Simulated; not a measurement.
# Tl2Zn: one candidate structure, part 2 of 3

Aim: relax Tl2Zn from this start, CaCl2 type (Pnnm, No. 58), and see where it ends.

DFT PBE, scalar-relativistic, plane waves, PAW.

### 3 A loose first relaxation

input.yaml reads:

```yaml
crystal:
  lattice:
    - [6.0314297919, 0.0, 0.0]
    - [0.0, 6.2150790964, 0.0]
    - [0.0, 0.0, 4.0596162061]
  atoms:
    - { symbol: Zn, position: [0.5, 0.5, 0.5] }
    - { symbol: Zn, position: [0.0, 0.0, 0.0] }
    - { symbol: Tl, position: [0.225, 0.825, 0.5] }
    - { symbol: Tl, position: [0.725, 0.675, 0.0] }
    - { symbol: Tl, position: [0.775, 0.175, 0.5] }
    - { symbol: Tl, position: [0.275, 0.325, 0.0] }
basis:
  ecutwfc: 420
kpoints:
  mp_grid: { grid: [4, 4, 4] }
hamiltonian:
  xc: pbe
scf:
  occupations: { method: gaussian, width: 0.1 }
  lower_state_search: "off"
output:
  forces: true
  stress: true
  eigenvalues: true
relax:
  adjacent_minimum: "off"
  f_tol: 0.04
  max_steps: 70
  cell: { stress_tol: 0.4 }
```

Command:

```console
> dft run input.yaml --threads 1 --pin off --max-ram 2560MiB --backend cpu --events-out ev --progress --plain --runs-dir out
```

What it wrote:

```text
Warning: RAYON_NUM_THREADS=1 ignored (pool sized by the plan → 1); use --threads N
Engine: dft, aarch64-unknown-linux-gnu
Pseudopotentials: kind: paw
Pseudopotential: Zn, paw, valence charge 12, recommended cutoff 420 eV (normal), Zn.paw
Pseudopotential: Tl, paw, valence charge 13, recommended cutoff 420 eV (normal), Tl.paw
Functional definition: PBE
  parameter kappa = 0.804
  parameter beta = 0.06672455060314922
  exchange = pbe_x(kappa = kappa, mu = beta*pi^2/3)
  correlation = pbe_c(beta = beta)
Crystal: 6 atoms, lattice volume = 152.178 Å³
Basis set: ecut = 420 eV, 2961 PW (Γ), exchange–correlation on 90×90×60 points (8 copies of the dense FFT grid, shifted against one another)
Bands: 46, of which v1, the nominal top of the filled ones, is band 38 counted from 1 (37 counted from 0)
Symmetry: 8 space group operations
Space group: Pnnm (ITA 58), of the structure as read, at distance tolerance 5.3e-5 Å
k-points: 27 of 64
Non-local potential: Zn, projectors of the file, l = 0: 2, l = 1: 2, l = 2: 3, l = 3: 1
Non-local potential: Tl, projectors of the file, l = 0: 2, l = 1: 2, l = 2: 2, l = 3: 1
PAW form: soft (Blöchl's): semilocal exchange-correlation on the pseudo side does not see the compensation charge
PAW one-centre angular grid: Zn, 590 points (default); XC on 64 Gauss nodes
PAW one-centre angular grid: Tl, 590 points (default); XC on 64 Gauss nodes
Initial density: superposition of atomic densities (neutral atoms: chi_scale 0, normalization atom), corrected by the library's trained network
Initial wavefunctions: pseudopotential atomic-orbital guess
Functional: x = pbe(κ = 0.804, μ = 0.2195149727645171), c = pbe(β = 0.06672455060314922)
SCF iter   1: F=—  HF=-52412.838852 eV  |F-HF|=—  |Δ(HF+E_count)|=         —  Δρ=1.79e-3  dr2=4.17e-3  ethr=1.77e-3  ⟨swp⟩=6.8  Hψ=4899  notcnv=0  defer=3
preconditioner: auto → Kerker (q_TF=auto, 2.430 Å⁻¹)  [metal: Δε(μ)=0.093 eV  Ē_g=12.022 eV  σ=0.100 eV  W_gap=0.46  n_scr=38 (ndim 8)  ℏωp=26.2 eV  f_vac=0.003  D(μ)=1.22/eV (n_scr^D=4)]
SCF iter   2: F=—  HF=-52412.840642 eV  |F-HF|=—  |Δ(HF+E_count)|=   1.79e-3  Δρ=8.51e-4  dr2=1.30e-3  ethr=5.49e-6  ⟨swp⟩=2.1  Hψ=2458  notcnv=0  defer=4
SCF iter   3: F=—  HF=-52412.840707 eV  |F-HF|=—  |Δ(HF+E_count)|=   6.50e-5  Δρ=6.59e-4  dr2=6.36e-4  ethr=1.71e-6  ⟨swp⟩=2.0  Hψ=1611  notcnv=0  defer=4
SCF iter   4: F=—  HF=-52412.840631 eV  |F-HF|=—  |Δ(HF+E_count)|=   7.59e-5  Δρ=2.25e-4  dr2=5.25e-5  ethr=8.37e-7  ⟨swp⟩=2.0  Hψ=1659  notcnv=0  defer=4
SCF iter   5: F=—  HF=-52412.840636 eV  |F-HF|=—  |Δ(HF+E_count)|=   5.66e-6  Δρ=7.20e-5  dr2=1.10e-5  ethr=6.91e-8  ⟨swp⟩=2.0  Hψ=1489  notcnv=0  defer=4
SCF iter   6: F=—  HF=-52412.840637 eV  |F-HF|=—  |Δ(HF+E_count)|=   9.19e-7  Δρ=1.83e-5  dr2=4.88e-7  ethr=1.45e-8  ⟨swp⟩=2.6  Hψ=2206  notcnv=0  defer=4
SCF iter   7: F=—  HF=-52412.840638 eV  |F-HF|=—  |Δ(HF+E_count)|=   2.76e-7  Δρ=7.49e-6  dr2=1.24e-7  ethr=1.32e-10  ⟨swp⟩=7.8  Hψ=5426  notcnv=0
SCF iter   8: F=-52412.840638 eV  HF=-52412.840638 eV  |F-HF|=1.78e-9  |Δ(HF+E_count)|=   4.09e-8  Δρ=2.30e-6  dr2=1.73e-8  ethr=1.32e-10  ⟨swp⟩=4.1  Hψ=3771  notcnv=0
SCF 1 converged in 8 iterations: F = -52412.840638 eV  dr2 = 1.73e-8
relax step   1: F+E_penalty+E_count = -52412.84063771 eV  Δ(F+E_penalty+E_count) = +0.000e0 eV  max|allowed force component| = 2.672e-1 eV/Å  Δτ_max = 0.0000 Å  P = +7.394 GPa  Ω = 152.178 Å³  (8 SCF iters, dr2 threshold 1.00e-7 eV, accepted)
Crystal: 6 atoms, lattice volume = 170.994 Å³
Basis set: ecut = 420 eV, 3341 PW (Γ), exchange–correlation on 90×90×60 points (8 copies of the dense FFT grid, shifted against one another)
Initial density: handed on by an earlier stage of this run
Initial wavefunctions: those handed on with the density
iter 1 solved again at ethr=6.88e-5 eV; its pass at ethr=3.10e-3 eV (dr2=5.23e-2 eV) is discarded
SCF iter   1: F=—  HF=-52413.434150 eV  |F-HF|=—  |Δ(HF+E_count)|=         —  Δρ=6.08e-3  dr2=5.03e-2  ethr=6.88e-5  ⟨swp⟩=1.9  Hψ=7169  notcnv=0
preconditioner: auto → Resta (q_TF=auto, 2.383 Å⁻¹)  ε∞=5.5  [insulator: Δε(μ)=0.222 eV  Ē_g=11.656 eV  σ=0.100 eV  W_gap=0.53  n_scr=38 (ndim 8)  ℏωp=24.8 eV  f_vac=0.009  D(μ)=0.85/eV (n_scr^D=0)  ε∞_Penn≈5.5]
SCF iter   2: F=—  HF=-52413.421799 eV  |F-HF|=—  |Δ(HF+E_count)|=   1.24e-2  Δρ=2.17e-3  dr2=7.31e-3  ethr=6.61e-5  ⟨swp⟩=2.4  Hψ=2164  notcnv=0
SCF iter   3: F=—  HF=-52413.419570 eV  |F-HF|=—  |Δ(HF+E_count)|=   2.23e-3  Δρ=1.62e-3  dr2=3.78e-3  ethr=9.62e-6  ⟨swp⟩=2.2  Hψ=1964  notcnv=0
SCF iter   4: F=—  HF=-52413.418963 eV  |F-HF|=—  |Δ(HF+E_count)|=   6.07e-4  Δρ=4.72e-4  dr2=2.30e-4  ethr=4.98e-6  ⟨swp⟩=2.4  Hψ=2032  notcnv=0
SCF iter   5: F=—  HF=-52413.419042 eV  |F-HF|=—  |Δ(HF+E_count)|=   7.87e-5  Δρ=1.23e-4  dr2=1.78e-5  ethr=3.02e-7  ⟨swp⟩=2.0  Hψ=1705  notcnv=0
SCF iter   6: F=—  HF=-52413.419045 eV  |F-HF|=—  |Δ(HF+E_count)|=   3.83e-6  Δρ=2.23e-5  dr2=7.48e-7  ethr=2.34e-8  ⟨swp⟩=2.3  Hψ=1938  notcnv=0
SCF iter   7: F=-52413.419046 eV  HF=-52413.419046 eV  |F-HF|=3.71e-8  |Δ(HF+E_count)|=   7.02e-7  Δρ=4.37e-6  dr2=5.61e-8  ethr=7.89e-10  ⟨swp⟩=8.1  Hψ=5791  notcnv=0
SCF 2 converged in 7 iterations: F = -52413.419046 eV  dr2 = 5.61e-8
relax step   2: F+E_penalty+E_count = -52413.41904614 eV  Δ(F+E_penalty+E_count) = -5.784e-1 eV  max|allowed force component| = 1.382e-1 eV/Å  Δτ_max = 0.0578 Å  P = +1.837 GPa  Ω = 170.994 Å³  energy of the carried Pulay correction = -7.043e-3 eV  (7 SCF iters, dr2 threshold 6.00e-7 eV, accepted)
Crystal: 6 atoms, lattice volume = 177.242 Å³
Basis set: ecut = 420 eV, 3427 PW (Γ), exchange–correlation on 90×90×60 points (8 copies of the dense FFT grid, shifted against one another)
iter 1 solved again at ethr=1.59e-5 eV; its pass at ethr=3.10e-3 eV (dr2=1.21e-2 eV) is discarded
SCF iter   1: F=—  HF=-52413.542818 eV  |F-HF|=—  |Δ(HF+E_count)|=         —  Δρ=3.39e-3  dr2=1.23e-2  ethr=1.59e-5  ⟨swp⟩=2.1  Hψ=7287  notcnv=0
preconditioner: auto → Resta (q_TF=auto, 2.369 Å⁻¹)  ε∞=5.5  [insulator: Δε(μ)=0.109 eV  Ē_g=11.448 eV  σ=0.100 eV  W_gap=0.55  n_scr=38 (ndim 8)  ℏωp=24.3 eV  f_vac=0.010  D(μ)=0.83/eV (n_scr^D=0)  ε∞_Penn≈5.5]
SCF iter   2: F=—  HF=-52413.540875 eV  |F-HF|=—  |Δ(HF+E_count)|=   1.94e-3  Δρ=1.59e-3  dr2=3.38e-3  ethr=1.59e-5  ⟨swp⟩=2.3  Hψ=1842  notcnv=0
SCF iter   3: F=—  HF=-52413.540904 eV  |F-HF|=—  |Δ(HF+E_count)|=   2.84e-5  Δρ=9.51e-4  dr2=1.14e-3  ethr=4.45e-6  ⟨swp⟩=2.3  Hψ=1955  notcnv=0
SCF iter   4: F=—  HF=-52413.540561 eV  |F-HF|=—  |Δ(HF+E_count)|=   3.43e-4  Δρ=2.56e-4  dr2=1.20e-4  ethr=1.51e-6  ⟨swp⟩=2.1  Hψ=1698  notcnv=0
SCF iter   5: F=—  HF=-52413.540578 eV  |F-HF|=—  |Δ(HF+E_count)|=   1.66e-5  Δρ=6.10e-5  dr2=9.19e-6  ethr=1.58e-7  ⟨swp⟩=2.8  Hψ=2298  notcnv=0
SCF iter   6: F=—  HF=-52413.540581 eV  |F-HF|=—  |Δ(HF+E_count)|=   3.35e-6  Δρ=1.57e-5  dr2=7.27e-7  ethr=1.21e-8  ⟨swp⟩=2.3  Hψ=1830  notcnv=0
SCF iter   7: F=-52413.540581 eV  HF=-52413.540581 eV  |F-HF|=4.00e-8  |Δ(HF+E_count)|=   4.49e-7  Δρ=5.01e-6  dr2=7.77e-8  ethr=7.89e-10  ⟨swp⟩=6.4  Hψ=5575  notcnv=0
SCF 3 converged in 7 iterations: F = -52413.540581 eV  dr2 = 7.77e-8
relax step   3: F+E_penalty+E_count = -52413.54058145 eV  Δ(F+E_penalty+E_count) = -1.215e-1 eV  max|allowed force component| = 1.273e-1 eV/Å  Δτ_max = 0.1414 Å  P = +0.242 GPa  Ω = 177.242 Å³  energy of the carried Pulay correction = -9.206e-3 eV  (7 SCF iters, dr2 threshold 6.00e-7 eV, accepted)
Crystal: 6 atoms, lattice volume = 178.143 Å³
Basis set: ecut = 420 eV, 3447 PW (Γ), exchange–correlation on 90×90×60 points (8 copies of the dense FFT grid, shifted against one another)
iter 1 solved again at ethr=2.31e-5 eV; its pass at ethr=3.10e-3 eV (dr2=1.75e-2 eV) is discarded
SCF iter   1: F=—  HF=-52413.614335 eV  |F-HF|=—  |Δ(HF+E_count)|=         —  Δρ=3.91e-3  dr2=1.69e-2  ethr=2.31e-5  ⟨swp⟩=2.4  Hψ=6808  notcnv=0
preconditioner: auto → Resta (q_TF=auto, 2.367 Å⁻¹)  ε∞=5.5  [insulator: Δε(μ)=0.114 eV  Ē_g=11.378 eV  σ=0.100 eV  W_gap=0.58  n_scr=38 (ndim 8)  ℏωp=24.3 eV  f_vac=0.006  D(μ)=1.20/eV (n_scr^D=4)  ε∞_Penn≈5.5]
SCF iter   2: F=—  HF=-52413.612383 eV  |F-HF|=—  |Δ(HF+E_count)|=   1.95e-3  Δρ=2.04e-3  dr2=5.84e-3  ethr=2.22e-5  ⟨swp⟩=1.6  Hψ=1784  notcnv=0
SCF iter   3: F=—  HF=-52413.612558 eV  |F-HF|=—  |Δ(HF+E_count)|=   1.74e-4  Δρ=9.97e-4  dr2=1.13e-3  ethr=7.68e-6  ⟨swp⟩=2.2  Hψ=1836  notcnv=0
SCF iter   4: F=—  HF=-52413.611994 eV  |F-HF|=—  |Δ(HF+E_count)|=   5.64e-4  Δρ=3.09e-4  dr2=1.48e-4  ethr=1.48e-6  ⟨swp⟩=2.2  Hψ=1814  notcnv=0
SCF iter   5: F=—  HF=-52413.611995 eV  |F-HF|=—  |Δ(HF+E_count)|=   1.64e-6  Δρ=8.53e-5  dr2=1.39e-5  ethr=1.94e-7  ⟨swp⟩=2.9  Hψ=2388  notcnv=0
SCF iter   6: F=—  HF=-52413.612000 eV  |F-HF|=—  |Δ(HF+E_count)|=   4.51e-6  Δρ=2.00e-5  dr2=9.88e-7  ethr=1.83e-8  ⟨swp⟩=2.0  Hψ=1746  notcnv=0
SCF iter   7: F=-52413.612000 eV  HF=-52413.612000 eV  |F-HF|=5.78e-8  |Δ(HF+E_count)|=   6.42e-7  Δρ=4.84e-6  dr2=7.17e-8  ethr=7.89e-10  ⟨swp⟩=7.1  Hψ=5613  notcnv=0
SCF 4 converged in 7 iterations: F = -52413.612000 eV  dr2 = 7.17e-8
relax step   4: F+E_penalty+E_count = -52413.61200048 eV  Δ(F+E_penalty+E_count) = -7.142e-2 eV  max|allowed force component| = 9.815e-2 eV/Å  Δτ_max = 0.1909 Å  P = -0.341 GPa  Ω = 178.143 Å³  energy of the carried Pulay correction = -9.510e-3 eV  (7 SCF iters, dr2 threshold 6.00e-7 eV, accepted)
Crystal: 6 atoms, lattice volume = 175.124 Å³
Basis set: ecut = 420 eV, 3393 PW (Γ), exchange–correlation on 90×90×60 points (8 copies of the dense FFT grid, shifted against one another)
iter 1 solved again at ethr=1.42e-5 eV; its pass at ethr=3.10e-3 eV (dr2=1.08e-2 eV) is discarded
SCF iter   1: F=—  HF=-52413.630334 eV  |F-HF|=—  |Δ(HF+E_count)|=         —  Δρ=2.93e-3  dr2=1.07e-2  ethr=1.42e-5  ⟨swp⟩=1.8  Hψ=7182  notcnv=0
preconditioner: auto → Resta (q_TF=auto, 2.374 Å⁻¹)  ε∞=5.6  [insulator: Δε(μ)=0.106 eV  Ē_g=11.394 eV  σ=0.100 eV  W_gap=0.55  n_scr=38 (ndim 8)  ℏωp=24.5 eV  f_vac=0.006  D(μ)=1.66/eV (n_scr^D=4)  ε∞_Penn≈5.6]
SCF iter   2: F=—  HF=-52413.628869 eV  |F-HF|=—  |Δ(HF+E_count)|=   1.47e-3  Δρ=1.64e-3  dr2=3.38e-3  ethr=1.41e-5  ⟨swp⟩=1.0  Hψ=1242  notcnv=0
SCF iter   3: F=—  HF=-52413.628947 eV  |F-HF|=—  |Δ(HF+E_count)|=   7.81e-5  Δρ=8.26e-4  dr2=7.14e-4  ethr=4.45e-6  ⟨swp⟩=3.0  Hψ=2354  notcnv=0
SCF iter   4: F=—  HF=-52413.628521 eV  |F-HF|=—  |Δ(HF+E_count)|=   4.26e-4  Δρ=1.68e-4  dr2=4.48e-5  ethr=9.39e-7  ⟨swp⟩=2.0  Hψ=1670  notcnv=0
SCF iter   5: F=—  HF=-52413.628556 eV  |F-HF|=—  |Δ(HF+E_count)|=   3.52e-5  Δρ=6.22e-5  dr2=5.82e-6  ethr=5.90e-8  ⟨swp⟩=2.1  Hψ=2250  notcnv=0
SCF iter   6: F=—  HF=-52413.628555 eV  |F-HF|=—  |Δ(HF+E_count)|=   4.56e-7  Δρ=1.76e-5  dr2=7.09e-7  ethr=7.66e-9  ⟨swp⟩=2.0  Hψ=1734  notcnv=0
SCF iter   7: F=-52413.628556 eV  HF=-52413.628556 eV  |F-HF|=1.77e-8  |Δ(HF+E_count)|=   5.27e-7  Δρ=3.95e-6  dr2=5.56e-8  ethr=7.89e-10  ⟨swp⟩=6.6  Hψ=5486  notcnv=0
SCF 5 converged in 7 iterations: F = -52413.628556 eV  dr2 = 5.56e-8
relax step   5: F+E_penalty+E_count = -52413.62855590 eV  Δ(F+E_penalty+E_count) = -1.656e-2 eV  max|allowed force component| = 1.858e-2 eV/Å  Δτ_max = 0.1161 Å  P = +0.009 GPa  Ω = 175.124 Å³  energy of the carried Pulay correction = -8.482e-3 eV  (7 SCF iters, dr2 threshold 6.00e-7 eV, accepted)
Initial wavefunctions: pseudopotential atomic-orbital guess (no wavefunctions were taken with the density)
iter 1 solved again at ethr=1.48e-7 eV; its pass at ethr=3.10e-3 eV (dr2=1.13e-4 eV) is discarded
SCF iter   1: F=—  HF=-52413.625144 eV  |F-HF|=—  |Δ(HF+E_count)|=         —  Δρ=7.76e-4  dr2=3.59e-5  ethr=1.48e-7  ⟨swp⟩=3.0  Hψ=8843  notcnv=0
preconditioner: auto → Resta (q_TF=auto, 2.374 Å⁻¹)  ε∞=5.6  [insulator: Δε(μ)=0.109 eV  Ē_g=11.404 eV  σ=0.100 eV  W_gap=0.56  n_scr=38 (ndim 8)  ℏωp=24.5 eV  f_vac=0.008  D(μ)=1.62/eV (n_scr^D=4)  ε∞_Penn≈5.6]
SCF iter   2: F=—  HF=-52413.632817 eV  |F-HF|=—  |Δ(HF+E_count)|=   7.67e-3  Δρ=3.97e-4  dr2=1.12e-5  ethr=4.72e-8  ⟨swp⟩=2.0  Hψ=1732  notcnv=0
SCF iter   3: F=—  HF=-52413.635366 eV  |F-HF|=—  |Δ(HF+E_count)|=   2.55e-3  Δρ=7.01e-5  dr2=2.20e-6  ethr=1.47e-8  ⟨swp⟩=2.0  Hψ=1730  notcnv=0
SCF iter   4: F=—  HF=-52413.635404 eV  |F-HF|=—  |Δ(HF+E_count)|=   3.86e-5  Δρ=1.58e-5  dr2=7.39e-8  ethr=2.90e-9  ⟨swp⟩=2.0  Hψ=1685  notcnv=0
SCF iter   5: F=—  HF=-52413.635407 eV  |F-HF|=—  |Δ(HF+E_count)|=   2.99e-6  Δρ=3.54e-6  dr2=1.16e-8  ethr=9.73e-11  ⟨swp⟩=2.1  Hψ=1827  notcnv=0
SCF iter   6: F=-52413.635408 eV  HF=-52413.635408 eV  |F-HF|=1.03e-8  |Δ(HF+E_count)|=   9.47e-8  Δρ=1.26e-6  dr2=2.65e-9  ethr=5.05e-12  ⟨swp⟩=4.1  Hψ=3982  notcnv=0
SCF 6 converged in 6 iterations: F = -52413.635408 eV  dr2 = 2.65e-9
relax step   6: F+E_penalty+E_count = -52413.63540753 eV  Δ(F+E_penalty+E_count) = -6.852e-3 eV  max|allowed force component| = 1.863e-2 eV/Å  Δτ_max = 0.0000 Å  P = +0.003 GPa  Ω = 175.124 Å³  stress off target by 1.19e-1 GPa  SCF on the basis re-selected at this cell (its energy is not comparable with the rows above)  (6 SCF iters)
basis re-selected at this cell: Δ(F+E_penalty+E_count) = -6.852e-3 eV, ΔP = -0.006 GPa vs the last step (what re-selecting the basis moved, of the pressure what is left beyond the Pulay correction that the steps carried, after the strain that the cell walked since its last selection, with what the two solves' SCF thresholds leave and, on support functions, any second-order correction that the steps lacked; it is no measure of the basis error at this ecutwfc). This SCF's stress stands 1.19e-1 GPa from its target on what of the cell is left free (relax.cell.stress_tol is 4.00e-1 GPa) and its largest allowed force component is 1.86e-2 eV/Å (relax.f_tol is 4.00e-2 eV/Å): within both
SCF converged after 6 iterations
Free energy (F): -52413.635408 eV
Harris-Foulkes:  -52413.635408 eV  (|F-HF|=1.03e-8)
Internal energy: -52413.627315 eV  (E = F + TS)
E sigma→0 (E₀):  -52413.631361 eV
Entropy (-TS):   -0.008093 eV (-1.349 meV/atom)
Fermi energy:    8.016770 eV
--- Per-component energies (eV) ---
  E_band       = -58.248765
  E_kinetic    = 1593.886173
  E_local      = -7875.255505  (includes V_loc(G=0)·N_el)
  E_nonlocal   = 2489.866227
  E_hartree    = 3139.745608
  E_xc         = -1194.727379
  E_vxc        = -668.910488  (∫ρ·V_xc dr)
  E_paw        = -44307.927832  (= ΣΔE_a)
  E_vpaw       = -1877.328628  (= ΣTr[D̂ρ^β])
  E_aug_tail   = -0.000602  (compensation charges beyond the density's cutoff)
  E_ewald      = -6259.214005
  E_smearing   = -0.008093  (= −TS)
  E_closure    = 0.000000  (closes the sum)
  Σ components = -52413.635408   (vs F -52413.635408, Δ=0.00e0)
--- Forces (eV/Å), atoms counted from 1 ---
  atom   1  Zn     0.00000000     0.00000000     0.00000000
  atom   2  Zn     0.00000000    -0.00000000     0.00000000
  atom   3  Tl     0.00643938    -0.01863495    -0.00000000
  atom   4  Tl     0.00643938     0.01863495    -0.00000000
  atom   5  Tl    -0.00643938     0.01863495     0.00000000
  atom   6  Tl    -0.00643938    -0.01863495     0.00000000
  max |Σ_I F_I| component: 6.94e-18 eV/Å
--- Stress (GPa, compression-positive) ---
       -0.007821      -0.000000      -0.000000
       -0.000000       0.118670      -0.000000
       -0.000000      -0.000000      -0.101406
  P = ⅓ Tr σ = 0.0031 GPa (0.031 kbar)
--- Band table (eV; the first three rows and the last of 27) ---
  k-point 0: bands = ["-3.6480", "-3.6408", "-3.5598", "-3.5572", "-3.5288", "-3.5276", "-3.5262", "-3.5209", "-3.5191", "-3.4820", "-3.4481", "-3.4475", "-3.4454", "-3.3962", "-3.3862", "-3.3740", "-3.3733", "-3.2873", "-3.2535", "-3.2433", "-1.1138", "0.4637", "0.7544", "0.8003", "0.8119", "0.8218", "0.8351", "0.8644", "0.8822", "0.8863", "0.8931", "1.7974", "2.4159", "2.7623", "3.9185", "6.5704", "7.4960", "7.7489", "8.6783", "8.7353", "11.6685", "12.1451", "12.2972", "12.3404", "12.8822", "13.5277"]
  k-point 1: bands = ["-3.6527", "-3.5765", "-3.5676", "-3.5668", "-3.5498", "-3.5341", "-3.5104", "-3.4859", "-3.4734", "-3.4667", "-3.4546", "-3.4488", "-3.4211", "-3.4130", "-3.3776", "-3.3666", "-3.3256", "-3.3252", "-3.3162", "-3.2459", "-0.5539", "0.5556", "0.6530", "0.7003", "0.7897", "0.8216", "0.8433", "0.8461", "0.8599", "0.8605", "0.8711", "2.4287", "2.5543", "3.2008", "3.8697", "6.6220", "7.2561", "7.4512", "8.6375", "8.6851", "8.7183", "8.9926", "10.5867", "11.4652", "12.4870", "12.9101"]
  k-point 2: bands = ["-3.6461", "-3.6461", "-3.5474", "-3.5474", "-3.5075", "-3.5075", "-3.5008", "-3.5008", "-3.4678", "-3.4678", "-3.4294", "-3.4294", "-3.4042", "-3.4042", "-3.3748", "-3.3748", "-3.3598", "-3.3598", "-3.2564", "-3.2564", "0.5571", "0.5571", "0.5890", "0.5890", "0.8345", "0.8345", "0.8395", "0.8395", "0.8590", "0.8590", "1.2489", "1.2489", "3.4915", "3.4915", "5.0024", "5.0024", "7.3146", "7.3146", "7.3935", "7.3935", "9.1586", "9.1586", "10.2857", "10.2857", "11.4410", "11.4410"]
  k-point 26: bands = ["-3.6463", "-3.6463", "-3.6278", "-3.6278", "-3.5864", "-3.5864", "-3.5487", "-3.5487", "-3.4740", "-3.4740", "-3.4165", "-3.4165", "-3.3427", "-3.3427", "-3.3154", "-3.3154", "-3.2837", "-3.2837", "-3.2482", "-3.2482", "0.4656", "0.4656", "0.7342", "0.7342", "0.8301", "0.8301", "0.8440", "0.8440", "0.8690", "0.8690", "2.2819", "2.2819", "2.3854", "2.3854", "3.9967", "3.9967", "5.9526", "5.9526", "10.3504", "10.3504", "10.4117", "10.4117", "11.0661", "11.0661", "12.1845", "12.1845"]
--- Relaxed structure (5 steps of the walk, 5 accepted, 1 SCFs on fresh bases) ---
  F+E_penalty+E_count = -52413.63540753 eV   max|allowed force component| = 1.863e-2 eV/Å   (the final SCF, on the basis selected at the relaxed cell)
  cell:  # Å, volume = 175.1240 Å³
    - [6.582667020078629, 1.3054403920810144e-32, 2.7196945897077565e-35]
    - [1.4348972414008425e-32, 6.422418970831975, 1.7936037140152897e-33]
    - [1.8305636661555218e-35, 1.171560746339534e-33, 4.142333514330359]
  atoms:
    - { symbol: Zn, position: [0.5, 0.5000000000000001, 0.5] }
    - { symbol: Zn, position: [-1.9174264763406286e-18, -2.7911526934253013e-19, 1.8546030753437107e-68] }
    - { symbol: Tl, position: [0.2738975508616852, 0.8830893728936614, 0.5] }
    - { symbol: Tl, position: [0.7738975508616854, 0.6169106271063388, 4.276423536147513e-50] }
    - { symbol: Tl, position: [0.7261024491383147, 0.11691062710633862, 0.5] }
    - { symbol: Tl, position: [0.2261024491383148, 0.3830893728936614, 0.0] }
```

Run time: 96 s. Hardware: 1 thread of Arm Neoverse V1, shared host; peak memory 0.49 GiB.

Relaxation path:

```csv
step,energy from step 1 (eV/cell),largest force component (eV/Å),pressure (GPa),volume (Å³)
1,0.0000,0.2672,7.39,152.18
2,-0.5784,0.1382,1.84,170.99
3,-0.6999,0.1273,0.24,177.24
4,-0.7714,0.0981,-0.34,178.14
5,-0.7879,0.0186,0.01,175.12
6,-0.7948,0.0186,0.00,175.12
```

Step 1 is the start. Step 6 repeats the geometry before it on a plane-wave basis chosen anew for that cell, so its energy need not be comparable with the rows above.

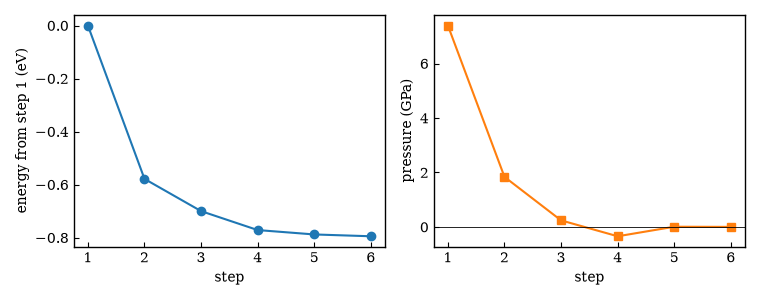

Energy and pressure along the relaxation.

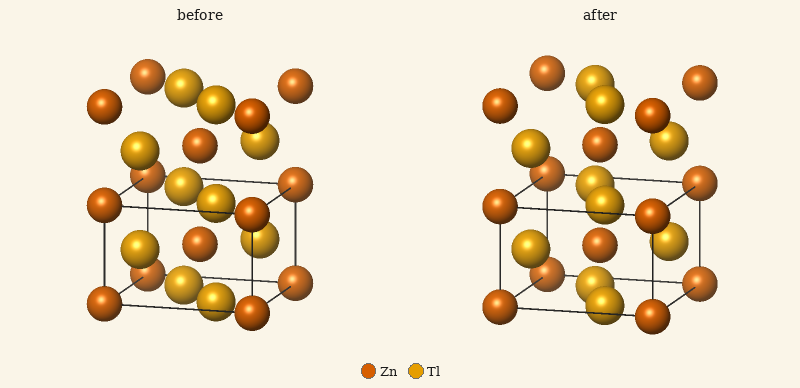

The structure before (left) and after (right) the relaxation, drawn at the same scale.

|  | before | after | change |
| --- | --- | --- | --- |
| a (Å) | 6.031 | 6.583 | +9.1 % |
| b (Å) | 6.215 | 6.422 | +3.3 % |
| c (Å) | 4.060 | 4.142 | +2.0 % |
| volume (Å³/atom) | 25.36 | 29.19 | +15.1 % |
| shortest distance (Å) | 2.614 | 2.847 | +8.9 % |
| space group (0.01 Å) | Pnnm | Pnnm | same |

The run keeps the 8 symmetry operations of the start, so it could not have lowered the symmetry.

[end of part 2 of 3]
